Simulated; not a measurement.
# Al3V3Mo2N4O4: random occupations of a lattice

The task, for Al3V3Mo2N4O4: place the elements on a lattice in several ways and compare the relaxed cells.

Method: DFT PBE, scalar-relativistic, plane waves, PAW.

## (1) The starting structure

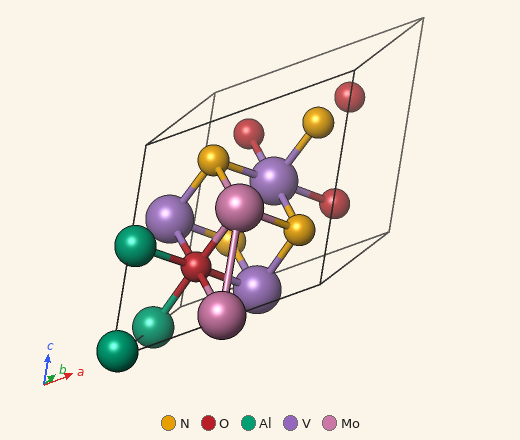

The starting structure, seen slightly off an axis (nitrogen amber, oxygen red, aluminium teal, vanadium purple, molybdenum pink). Each atom of the cell is drawn once.

The sites of an ideal rock salt lattice, at a guessed lattice constant, take 3 Al, 2 Mo, 3 V; 4 N, 4 O (sublattices apart by semicolons), with a shake of 0.02 Å. Warren-Cowley parameters of the first shell (negative: unlike neighbours preferred): Al-Mo -0.11, Al-V -0.04, Mo-V -0.11. In a cell this small the draw can fall short of the order aimed at.

Structure file:

```cif
data_structure
_symmetry_space_group_name_H-M 'P 1'
_symmetry_Int_Tables_number 1
_cell_length_a 5.6588
_cell_length_b 5.6588
_cell_length_c 5.6588
_cell_angle_alpha 60.000
_cell_angle_beta 60.000
_cell_angle_gamma 60.000
_cell_volume 128.13
loop_
_atom_site_label
_atom_site_type_symbol
_atom_site_fract_x
_atom_site_fract_y
_atom_site_fract_z
_atom_site_occupancy
N1 N 0.75406 0.25258 0.74740 1
N2 N 0.25233 0.25097 0.74779 1
N3 N 0.24960 0.75023 0.24942 1
N4 N 0.74588 0.25375 0.24870 1
O1 O 0.74072 0.74791 0.74946 1
O2 O 0.25672 0.74977 0.74743 1
O3 O 0.74996 0.75210 0.24800 1
O4 O 0.25252 0.24616 0.25201 1
Al1 Al 0.99438 0.01006 0.00652 1
Al2 Al 0.00385 0.50520 0.99323 1
Al3 Al 0.00046 0.00643 0.49600 1
V1 V 0.50279 0.50333 0.99452 1
V2 V 0.00146 0.49736 0.50112 1
V3 V 0.49946 0.50153 0.50317 1
Mo1 Mo 0.49879 0.00149 0.99922 1
Mo2 Mo 0.50249 0.99842 0.49942 1
```

## (2) Relaxing on a coarse mesh

Cell and atoms move without symmetry, on a coarse mesh with loose thresholds.

input.yaml

```yaml
crystal:
  lattice:
    - [-4.00135, 4.00135, 0.0]
    - [-4.00135, 0.0, 4.00135]
    - [0.0, 4.00135, 4.00135]
  atoms:
    - { symbol: "N", position: [0.7540587919, 0.2525780753, 0.7473983324] }
    - { symbol: "N", position: [0.2523272345, 0.2509662583, 0.7477870994] }
    - { symbol: "N", position: [0.2496018765, 0.7502332817, 0.2494163708] }
    - { symbol: "N", position: [0.7458769061, 0.2537453977, 0.24869839] }
    - { symbol: O, position: [0.7407230063, 0.7479128277, 0.7494573738] }
    - { symbol: O, position: [0.2567230665, 0.7497671913, 0.7474308958] }
    - { symbol: O, position: [0.7499556669, 0.7521041702, 0.2480023039] }
    - { symbol: O, position: [0.2525225289, 0.2461606222, 0.2520057925] }
    - { symbol: Al, position: [0.9943802636, 0.0100574168, 0.0065232373] }
    - { symbol: Al, position: [0.0038472525, 0.5052029691, 0.9932292524] }
    - { symbol: Al, position: [0.0004590146, 0.0064268702, 0.4960029647] }
    - { symbol: V, position: [0.5027921503, 0.5033253892, 0.9945166984] }
    - { symbol: V, position: [0.0014616888, 0.4973617725, 0.5011201878] }
    - { symbol: V, position: [0.4994600475, 0.5015282625, 0.503174572] }
    - { symbol: Mo, position: [0.4987923789, 0.0014938683, 0.999222521] }
    - { symbol: Mo, position: [0.5024871813, 0.9984213874, 0.4994203322] }
  symmetry: { detect: false }
basis:
  ecutwfc: 420
kpoints:
  mp_grid: { grid: [3, 3, 3], shift: [0.0, 0.0, 0.0] }
hamiltonian:
  xc: pbe
scf:
  occupations: { method: gaussian, width: 0.1 }
  lower_state_search: "off"
output:
  forces: true
  stress: true
  eigenvalues: true
relax:
  adjacent_minimum: "off"
  f_tol: 0.04
  max_steps: 50
  cell: { stress_tol: 0.3 }
```

On the command line:

```bash
$ dft run input.yaml --threads 4 --pin off --max-ram 9216MiB --backend cpu --events-out ev --progress --plain --runs-dir out
```

The log of the run, shortened:

```text
Warning: RAYON_NUM_THREADS=4 ignored (pool sized by the plan → 4); use --threads N
[...]
Pseudopotentials: kind: paw
Pseudopotential: N, paw, valence charge 5, recommended cutoff 420 eV (normal), N.paw
Pseudopotential: O, paw, valence charge 6, recommended cutoff 420 eV (normal), O.paw
Pseudopotential: Al, paw, valence charge 3, recommended cutoff 420 eV (normal), Al.paw
Pseudopotential: V, paw, valence charge 13, recommended cutoff 420 eV (normal), V.paw
Pseudopotential: Mo, paw, valence charge 14, recommended cutoff 420 eV (normal), Mo.paw
Functional definition: PBE
[...]
Crystal: 16 atoms, lattice volume = 128.130 Å³
[...]
relax step  10: F+E_penalty+E_count = -24076.71853372 eV  Δ(F+E_penalty+E_count) = -1.219e-1 eV  max|allowed force component| = 4.745e-1 eV/Å  Δτ_max = 0.0884 Å  P = +0.391 GPa  Ω = 148.980 Å³  energy of the carried Pulay correction = -8.300e-2 eV  (11 SCF iters, accepted)
[...]
relax step  12: F+E_penalty+E_count = -24076.76486166 eV  Δ(F+E_penalty+E_count) = -4.633e-2 eV  max|allowed force component| = 1.929e-1 eV/Å  Δτ_max = 0.0489 Å  P = -0.610 GPa  Ω = 149.709 Å³  energy of the carried Pulay correction = -8.568e-2 eV  (10 SCF iters, accepted)
relax step  13: F+E_penalty+E_count = -24076.76705438 eV  Δ(F+E_penalty+E_count) = -2.193e-3 eV  max|allowed force component| = 2.086e-1 eV/Å  Δτ_max = 0.0398 Å  P = -0.288 GPa  Ω = 149.858 Å³  energy of the carried Pulay correction = -8.623e-2 eV  (7 SCF iters, dr2 threshold 1.60e-6 eV, accepted)
```

## (3) The output, continued: elements placed on the rock salt lattice at random

Output, continued:

```text
relax step  14: F+E_penalty+E_count = -24076.77462357 eV  Δ(F+E_penalty+E_count) = -7.569e-3 eV  max|allowed force component| = 5.404e-2 eV/Å  Δτ_max = 0.0198 Å  P = +0.280 GPa  Ω = 149.415 Å³  energy of the carried Pulay correction = -8.460e-2 eV  (6 SCF iters, dr2 threshold 1.60e-6 eV, accepted)
relax step  15: F+E_penalty+E_count = -24076.77481897 eV  Δ(F+E_penalty+E_count) = -1.954e-4 eV  max|allowed force component| = 3.165e-2 eV/Å  Δτ_max = 0.0045 Å  P = -0.159 GPa  Ω = 149.625 Å³  energy of the carried Pulay correction = -8.537e-2 eV  (6 SCF iters, dr2 threshold 8.38e-7 eV, accepted)
relax step  16: F+E_penalty+E_count = -24077.06383532 eV  Δ(F+E_penalty+E_count) = -2.890e-1 eV  max|allowed force component| = 3.323e-2 eV/Å  Δτ_max = 0.0000 Å  P = +2.371 GPa  Ω = 149.625 Å³  stress off target by 4.38e0 GPa  SCF on the basis re-selected at this cell (its energy is not comparable with the rows above)  (7 SCF iters)
relax step  17: F+E_penalty+E_count = -24077.03840138 eV  Δ(F+E_penalty+E_count) = +2.543e-2 eV  max|allowed force component| = 4.573e-1 eV/Å  Δτ_max = 0.0712 Å  P = -0.231 GPa  Ω = 152.388 Å³  energy of the carried Pulay correction = -1.115e-2 eV  (8 SCF iters, dr2 threshold 1.60e-6 eV, rejected (line search))
relax step  18: F+E_penalty+E_count = -24077.08506941 eV  Δ(F+E_penalty+E_count) = -2.123e-2 eV  max|allowed force component| = 1.091e-1 eV/Å  Δτ_max = 0.0222 Å  P = -0.114 GPa  Ω = 151.574 Å³  energy of the carried Pulay correction = -7.707e-3 eV  (10 SCF iters, accepted)
relax step  19: F+E_penalty+E_count = -24077.08524977 eV  Δ(F+E_penalty+E_count) = -1.804e-4 eV  max|allowed force component| = 8.066e-2 eV/Å  Δτ_max = 0.0300 Å  P = -0.082 GPa  Ω = 151.914 Å³  energy of the carried Pulay correction = -9.143e-3 eV  (6 SCF iters, dr2 threshold 8.68e-7 eV, accepted)
relax step  20: F+E_penalty+E_count = -24077.08791204 eV  Δ(F+E_penalty+E_count) = -2.662e-3 eV  max|allowed force component| = 5.226e-2 eV/Å  Δτ_max = 0.0123 Å  P = +0.083 GPa  Ω = 151.829 Å³  energy of the carried Pulay correction = -8.790e-3 eV  (6 SCF iters, dr2 threshold 4.07e-7 eV, accepted)
relax step  21: F+E_penalty+E_count = -24077.08801872 eV  Δ(F+E_penalty+E_count) = -1.067e-4 eV  max|allowed force component| = 3.012e-2 eV/Å  Δτ_max = 0.0045 Å  P = -0.071 GPa  Ω = 151.953 Å³  energy of the carried Pulay correction = -9.318e-3 eV  (6 SCF iters, dr2 threshold 1.71e-7 eV, accepted)
iter 1 solved again at ethr=1.77e-7 eV; its pass at ethr=3.10e-3 eV (dr2=2.13e-4 eV) is discarded
SCF iter   1: F=—  HF=-24077.098365 eV  |F-HF|=—  |Δ(HF+E_count)|=         —  Δρ=2.11e-4  dr2=6.83e-6  ethr=1.77e-7  ⟨swp⟩=3.0  Hψ=6833  notcnv=0
preconditioner: auto → Kerker (q_TF=auto, 2.623 Å⁻¹)  [metal: Δε(μ)=0.030 eV  Ē_g=9.476 eV  σ=0.100 eV  W_gap=0.17  n_scr=54 (ndim 8)  ℏωp=26.9 eV  f_vac=0.000  D(μ)=6.64/eV (n_scr^D=58)]
SCF iter   2: F=—  HF=-24077.098615 eV  |F-HF|=—  |Δ(HF+E_count)|=   2.51e-4  Δρ=1.08e-4  dr2=1.53e-6  ethr=5.69e-9  ⟨swp⟩=2.0  Hψ=1475  notcnv=0
SCF iter   3: F=—  HF=-24077.098640 eV  |F-HF|=—  |Δ(HF+E_count)|=   2.48e-5  Δρ=1.46e-5  dr2=4.69e-8  ethr=1.27e-9  ⟨swp⟩=2.0  Hψ=1515  notcnv=0
iter 4 did not close the SCF: its close was put off for the readings that it lacked (scf_convergence_deferred on its scf_iter line)
SCF iter   4: F=-24077.098641 eV  HF=-24077.098641 eV  |F-HF|=4.80e-10  |Δ(HF+E_count)|=   3.09e-7  Δρ=1.40e-6  dr2=2.15e-9  ethr=3.91e-11  ⟨swp⟩=2.0  Hψ=1621  notcnv=0
iter 5 did not close the SCF: its close was put off for the readings that it lacked (scf_convergence_deferred on its scf_iter line)
SCF iter   5: F=-24077.098641 eV  HF=-24077.098641 eV  |F-HF|=2.95e-10  |Δ(HF+E_count)|=   1.22e-9  Δρ=4.87e-7  dr2=6.30e-10  ethr=1.79e-12  ⟨swp⟩=2.0  Hψ=1404  notcnv=0
SCF iter   6: F=-24077.098641 eV  HF=-24077.098641 eV  |F-HF|=5.82e-11  |Δ(HF+E_count)|=    0.00e0  Δρ=1.70e-7  dr2=8.87e-11  ethr=1.00e-12  ⟨swp⟩=2.0  Hψ=2639  notcnv=0
SCF 22 converged in 6 iterations: F = -24077.098641 eV  dr2 = 8.87e-11
relax step  22: F+E_penalty+E_count = -24077.09864061 eV  Δ(F+E_penalty+E_count) = -1.062e-2 eV  max|allowed force component| = 3.036e-2 eV/Å  Δτ_max = 0.0000 Å  P = -0.045 GPa  Ω = 151.953 Å³  stress off target by 1.89e-1 GPa  SCF on the basis re-selected at this cell (its energy is not comparable with the rows above)  (6 SCF iters)
basis re-selected at this cell: Δ(F+E_penalty+E_count) = -1.062e-2 eV, ΔP = +0.026 GPa vs the last step (what re-selecting the basis moved, of the pressure what is left beyond the Pulay correction that the steps carried, after the strain that the cell walked since its last selection, with what the two solves' SCF thresholds leave and, on support functions, any second-order correction that the steps lacked; it is no measure of the basis error at this ecutwfc). This SCF's stress stands 1.89e-1 GPa from its target on what of the cell is left free (relax.cell.stress_tol is 3.00e-1 GPa) and its largest allowed force component is 3.04e-2 eV/Å (relax.f_tol is 4.00e-2 eV/Å): within both
SCF converged after 6 iterations
Free energy (F): -24077.098641 eV
Harris-Foulkes:  -24077.098641 eV  (|F-HF|=5.82e-11)
Internal energy: -24077.065439 eV  (E = F + TS)
E sigma→0 (E₀):  -24077.082040 eV
Entropy (-TS):   -0.033202 eV (-2.075 meV/atom)
Fermi energy:    16.191590 eV
--- Per-component energies (eV) ---
  E_band       = -457.777364
  E_kinetic    = 3219.344070
  E_local      = -7227.699835  (includes V_loc(G=0)·N_el)
  E_nonlocal   = 554.461902
  E_hartree    = 2924.369992
  E_xc         = -1422.224564
  E_vxc        = -1736.222769  (∫ρ·V_xc dr)
  E_paw        = -12288.055310  (= ΣΔE_a)
  E_vpaw       = -1116.412062  (= ΣTr[D̂ρ^β])
  E_aug_tail   = 0.011181  (compensation charges beyond the density's cutoff)
  E_ewald      = -9837.272874
  E_smearing   = -0.033202  (= −TS)
  E_closure    = 0.000000  (closes the sum)
  Σ components = -24077.098641   (vs F -24077.098641, Δ=0.00e0)
--- Forces (eV/Å), atoms counted from 1 ---
  atom   1  N     -0.00957782    -0.00476967    -0.00376045
  atom   2  N     -0.00727008     0.02012120     0.00455604
  atom   3  N     -0.00009452     0.00315084     0.00853362
  atom   4  N      0.00997704     0.00177760     0.01219940
  atom   5  O      0.00366101    -0.00883942     0.01627798
  atom   6  O     -0.00543335    -0.00135747    -0.00604654
  atom   7  O      0.00141251     0.00502022     0.01037082
  atom   8  O      0.03035989    -0.00486129    -0.00214660
  atom   9  Al    -0.00316973    -0.00528152    -0.00633371
  atom  10  Al    -0.00920634    -0.00035798    -0.00393802
  atom  11  Al    -0.01448193     0.00172686     0.00585069
  atom  12  V     -0.00631896    -0.00368512    -0.00071804
  atom  13  V      0.00042057    -0.00797614    -0.00070629
  atom  14  V      0.01536840    -0.01618632    -0.00928800
  atom  15  Mo     0.00380017     0.02811508    -0.00965347
  atom  16  Mo    -0.00943979    -0.00660418    -0.01519613
  max |Σ_I F_I| component: 7.28e-6 eV/Å
--- Stress (GPa, compression-positive) ---
       -0.047323      -0.067382       0.032260
       -0.067379       0.091218       0.012420
        0.032259       0.012418      -0.179023
  P = ⅓ Tr σ = -0.0450 GPa (-0.450 kbar)
--- Band table (eV; the first three rows and the last of 14) ---
  k-point 0: bands = ["-48.9919", "-48.6662", "-48.5587", "-45.6767", "-45.4152", "-23.1058", "-22.9211", "-22.7932", "-22.7327", "-22.6515", "-22.5806", "-22.5696", "-22.4642", "-22.1437", "-20.0857", "-19.9410", "-19.6896", "-19.6540", "-19.4909", "-19.3231", "-6.2203", "-5.0584", "-4.8014", "-4.4382", "-0.7527", "0.1698", "0.5851", "0.9665", "5.8902", "6.2874", "6.6557", "7.0938", "7.4894", "7.7052", "7.9763", "9.1735", "9.5561", "9.5970", "9.9440", "10.0342", "10.1671", "10.2900", "10.5658", "10.8077", "11.0513", "11.2336", "11.4583", "11.5802", "11.9412", "12.0675", "12.4298", "12.8550", "13.1522", "13.4216", "13.5325", "14.2465", "14.9418", "15.4592", "16.0580", "16.3940", "16.7766", "16.8663", "16.9537", "17.1251", "17.1692", "17.4235", "17.5847", "17.7404", "17.9510", "18.0556", "18.1016", "18.2576", "18.4378", "18.7301", "18.9420", "19.0170"]
  k-point 1: bands = ["-48.9918", "-48.6657", "-48.5593", "-45.6752", "-45.4170", "-23.1065", "-22.9071", "-22.7818", "-22.7204", "-22.6668", "-22.5823", "-22.5681", "-22.4658", "-22.1541", "-20.0837", "-19.8519", "-19.6925", "-19.6605", "-19.5362", "-19.3844", "-6.0507", "-5.1792", "-4.8625", "-4.4460", "-0.6815", "0.0676", "0.5901", "0.7870", "6.4598", "6.8510", "7.2037", "7.4697", "7.7071", "7.7466", "7.9826", "8.6406", "9.1305", "9.3666", "9.5586", "9.9703", "10.1078", "10.3138", "10.4180", "10.6252", "10.8602", "11.1287", "11.2695", "11.4234", "11.5999", "11.8775", "12.0253", "12.5704", "13.7137", "13.9019", "14.1038", "14.4870", "14.8038", "15.2285", "15.4902", "16.0564", "16.4036", "16.6858", "16.8859", "17.0301", "17.3090", "17.4163", "17.5737", "17.6647", "17.8363", "18.0201", "18.1857", "18.3059", "18.4036", "18.6382", "18.8674", "19.1169"]
  k-point 2: bands = ["-48.9919", "-48.6658", "-48.5589", "-45.6770", "-45.4154", "-23.1057", "-22.9197", "-22.7850", "-22.7263", "-22.6498", "-22.5707", "-22.5694", "-22.4606", "-22.1449", "-20.0870", "-19.9538", "-19.6951", "-19.6700", "-19.5016", "-19.3236", "-6.0805", "-5.1314", "-4.8704", "-4.4310", "-0.7993", "0.1313", "0.5031", "0.8905", "6.6133", "6.8114", "7.2065", "7.4800", "7.6450", "7.9580", "8.0960", "8.5718", "9.2590", "9.4479", "9.5160", "9.6304", "10.0538", "10.1842", "10.4461", "10.6845", "10.8755", "11.0009", "11.2540", "11.4778", "11.5740", "11.7998", "12.0858", "12.4593", "13.5645", "13.7862", "14.2223", "14.4352", "15.0106", "15.2329", "15.7499", "15.8881", "16.2049", "16.7436", "16.9334", "17.1192", "17.3134", "17.4137", "17.5727", "17.7214", "17.8391", "18.0352", "18.1081", "18.2312", "18.3869", "18.6088", "18.9145", "19.2749"]
  k-point 13: bands = ["-48.9918", "-48.6659", "-48.5591", "-45.6752", "-45.4171", "-23.1049", "-22.9042", "-22.7807", "-22.7225", "-22.6671", "-22.5853", "-22.5673", "-22.4607", "-22.1520", "-20.0841", "-19.8499", "-19.6955", "-19.6631", "-19.5480", "-19.3819", "-5.9988", "-5.2615", "-4.8045", "-4.4328", "-0.7316", "0.0536", "0.5141", "0.7937", "6.5284", "6.9292", "7.3405", "7.4063", "7.6401", "7.9232", "8.4783", "8.9788", "9.1190", "9.2722", "9.5927", "9.8702", "9.9641", "10.1704", "10.3767", "10.4731", "10.6463", "10.9403", "11.1361", "11.1682", "11.5512", "11.6341", "12.0863", "12.1832", "13.8941", "14.0880", "14.3408", "14.7247", "15.0761", "15.4393", "15.7925", "16.0211", "16.2259", "16.6423", "16.9019", "17.0501", "17.1762", "17.3936", "17.4728", "17.6379", "17.7091", "17.8783", "18.0573", "18.1021", "18.1855", "18.5223", "18.6795", "19.0817"]
--- Relaxed structure (20 steps of the walk, 17 accepted, 2 SCFs on fresh bases) ---
  F+E_penalty+E_count = -24077.09864061 eV   max|allowed force component| = 3.036e-2 eV/Å   (the final SCF, on the basis selected at the relaxed cell)
  cell:  # Å, volume = 151.9534 Å³
    - [-4.449448606175876, 4.577838026973159, -0.2091509426162324]
    - [-4.126935633523901, 0.1133620300357418, 3.955608122528835]
    - [-0.06416325302997233, 4.304523831326954, 4.0048068995346044]
  atoms:
    - { symbol: N, position: [0.7522581214220184, 0.24870977945489042, 0.749284767613688] }
    - { symbol: N, position: [0.2240655801212887, 0.2510223187116149, 0.7607847353175611] }
    - { symbol: N, position: [0.22030421182229942, 0.7539011985882677, 0.25714864011208693] }
    - { symbol: N, position: [0.7863356621676487, 0.23897885776830102, 0.24025963333263992] }
    - { symbol: O, position: [0.8241650006128081, 0.7144532125466685, 0.7936531565475052] }
    - { symbol: O, position: [0.2121972264702945, 0.7728102584203211, 0.740225352282549] }
    - { symbol: O, position: [0.816080207784309, 0.75804678122388, 0.19752601306263767] }
    - { symbol: O, position: [0.18465686979036067, 0.26015269117105644, 0.26433471769961914] }
    - { symbol: Al, position: [1.0153979611278705, 0.001303048121011282, -0.008780846579318262] }
    - { symbol: Al, position: [0.02428038875785732, 0.4867623893887088, 1.0063807767825979] }
    - { symbol: Al, position: [-0.009934239463918332, 0.006473258594374753, 0.5000816074495211] }
    - { symbol: V, position: [0.551779219752518, 0.5132466660229799, 1.0150560709968728] }
    - { symbol: V, position: [-0.06855844315818538, 0.5368234199325133, 0.5236069464494273] }
    - { symbol: V, position: [0.47355564202217443, 0.47084013981535583, 0.481894911433516] }
    - { symbol: Mo, position: [0.4900951959871652, -0.0007597261738760408, 0.9816787164304721] }
    - { symbol: Mo, position: [0.5087904498834879, 1.014521466813933, 0.4802711254686223] }
```

Wall time 2.1 min (4 threads of Arm Neoverse V1, shared host); peak memory 0.7 GiB.

Relaxation path:

| step | energy from step 1 (eV/cell) | largest force component (eV/Å) | pressure (GPa) | volume (Å³) |
| --- | --- | --- | --- | --- |
| 1 | 0.0000 | 5.1963 | 59.74 | 128.13 |
| 2 | -5.7320 | 2.9700 | 16.68 | 139.82 |
| 3 | -7.7134 | 1.1954 | 1.14 | 145.76 |
| 4 | -8.2001 | 0.6948 | 0.60 | 146.39 |
| 5 | -8.3411 | 1.0001 | 1.96 | 147.54 |
| 6 | -8.6566 | 1.1487 | 1.08 | 148.08 |
| 7 | -8.8574 | 0.7210 | -0.19 | 148.48 |
| 8 | -9.0273 | 0.8651 | 1.61 | 148.59 |
| 9x | -8.7632 | 1.3476 | -6.08 | 154.34 |
| 10 | -9.1493 | 0.4745 | 0.39 | 148.98 |
| 11x | -9.0934 | 0.9729 | 1.06 | 149.13 |
| 12 | -9.1956 | 0.1929 | -0.61 | 149.71 |
| 13 | -9.1978 | 0.2086 | -0.29 | 149.86 |
| 14 | -9.2054 | 0.0540 | 0.28 | 149.41 |
| 15 | -9.2056 | 0.0316 | -0.16 | 149.63 |
| 16 | -9.4946 | 0.0332 | 2.37 | 149.63 |
| 17x | -9.4692 | 0.4573 | -0.23 | 152.39 |
| 18 | -9.5158 | 0.1091 | -0.11 | 151.57 |
| 19 | -9.5160 | 0.0807 | -0.08 | 151.91 |
| 20 | -9.5187 | 0.0523 | 0.08 | 151.83 |
| 21 | -9.5188 | 0.0301 | -0.07 | 151.95 |
| 22 | -9.5294 | 0.0304 | -0.05 | 151.95 |

Step 1 is the start. Steps 16, 22 repeat the geometry before on a plane-wave basis chosen anew for that cell, so the energy can jump there without any move; the table keeps such jumps. 3 steps were tried and not accepted (9, 11, 17; marked x where the table lists them).

| input's cell | before | after | change |
| --- | --- | --- | --- |
| a (Å) | 5.659 | 6.387 | +12.9 % |
| b (Å) | 5.659 | 5.718 | +1.0 % |
| c (Å) | 5.659 | 5.880 | +3.9 % |
| α (°) | 60.00 | 60.42 | +0.42° |
| β (°) | 60.00 | 59.34 | -0.66° |
| γ (°) | 60.00 | 60.37 | +0.37° |
| volume (Å³/atom) | 8.01 | 9.50 | +18.6 % |

Largest move: O5, 0.62 Å, apart from the change of the cell.

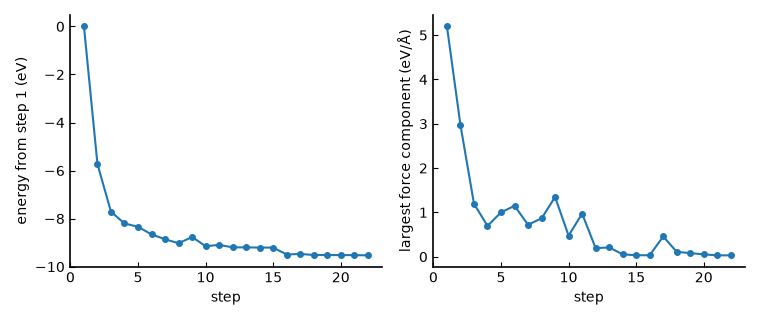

How energy and force went from step to step.

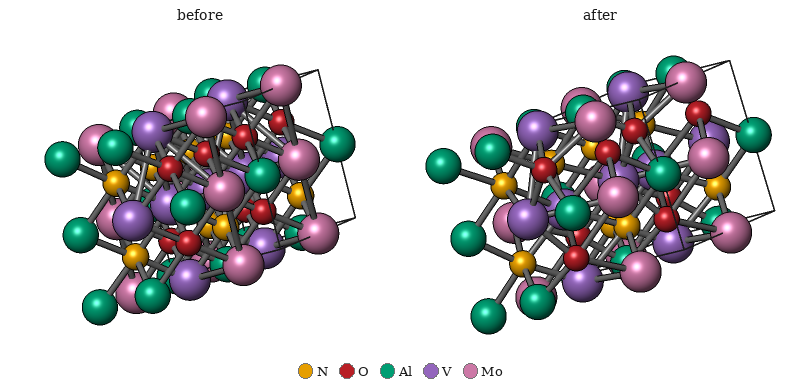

Before and after, at one scale, seen slightly off an axis. 2×1×1 cells are drawn; atoms on the faces stand again on the opposite ones.

(Continued in part 2 of 2.)
